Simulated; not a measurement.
The HOMO–LUMO gap down a group: B to In

Gas-phase molecules, one atom swapped for its congeners: C3H9BO `BOC(C)C`; C3H9AlO `CC(C)[O][AlH2]`; C3H9InO `CC(C)[O][InH2]`. The Ga member is missing. All are singlets with charge 0.

Shapes, held fixed at every level: PBE0-D4/def2-TZVP. Flexible molecules stand in one conformer, not always the lowest. Programs: an electronic-structure code. Values in eV.

```
                level  C3H9BO  C3H9AlO  C3H9InO
    PBE-D4/def2-TZVPP    5.73     4.76     3.73
 r2SCAN-D4/def2-TZVPP    6.44     5.42     4.24
  BHLYP-D4/def2-TZVPP   10.58     9.01     7.75
   PBE0-D4/def2-TZVPP    8.19     6.93     5.79
r2SCAN0-D4/def2-TZVPP    8.65     7.35     6.15
   wB97X-V/def2-TZVPP   12.81    11.22     9.93
   wB97M-V/def2-TZVPP   12.38    10.79     9.58
```

At wB97M-V/def2-TZVPP the HOMO–LUMO gap falls at every step, from 12.38 to 9.58 eV. Every level shows the same order. For atoms past krypton def2 sets carry core potentials with scalar relativity. Orbital gaps aren't excitation energies, and the LUMO depends on the basis.

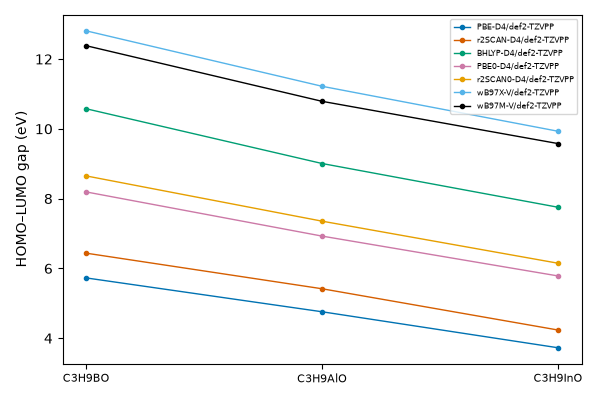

The trend along the series, level by level.

Run times: 21 timed runs behind this (inputs of 14 atoms) took 2.1 to 16 s of wall time each (median 3.9 s), on 2 to 4 threads of AMD EPYC 7R13 or Arm Neoverse V1 (where recorded), plus one NVIDIA H100 GPU for 7 of the runs. Some hosts and some GPUs were shared, and the program was a development build.
